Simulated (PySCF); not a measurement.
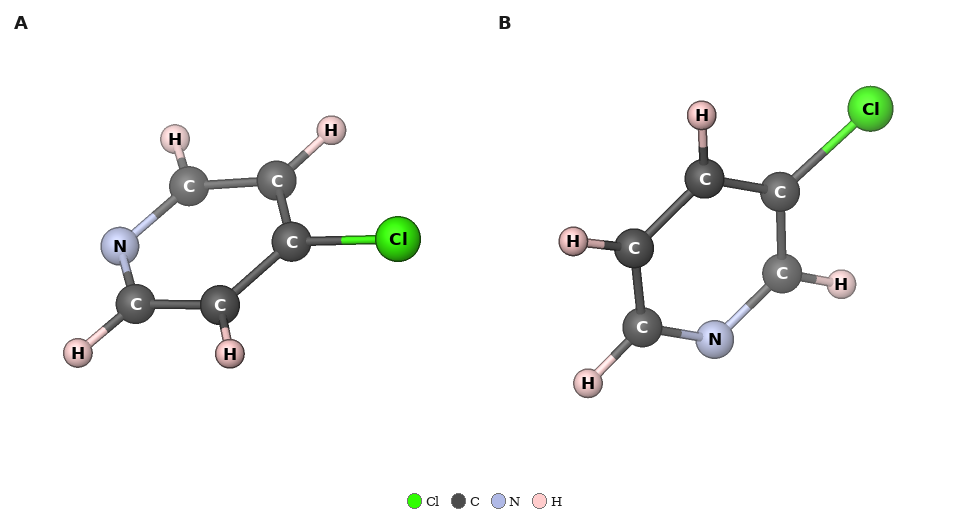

Atoms fade into the background with distance from the viewer. Computed geometry: PBE0-D3(BJ)/def2-SVP optimisation. No frequency run is at hand to confirm it as a minimum.

**Can A be turned into B by a rotation alone?**

No. They are constitutional isomers of C5H4ClN: A is Clc1ccncc1, B is Clc1cccnc1

Time and hardware: of two timed runs behind this (PBE0-D3(BJ)/def2-SVP geometry optimisation; inputs of 11 atoms), the shorter took 16 s of wall time and the longer 26 s, on one thread (processor not recorded).
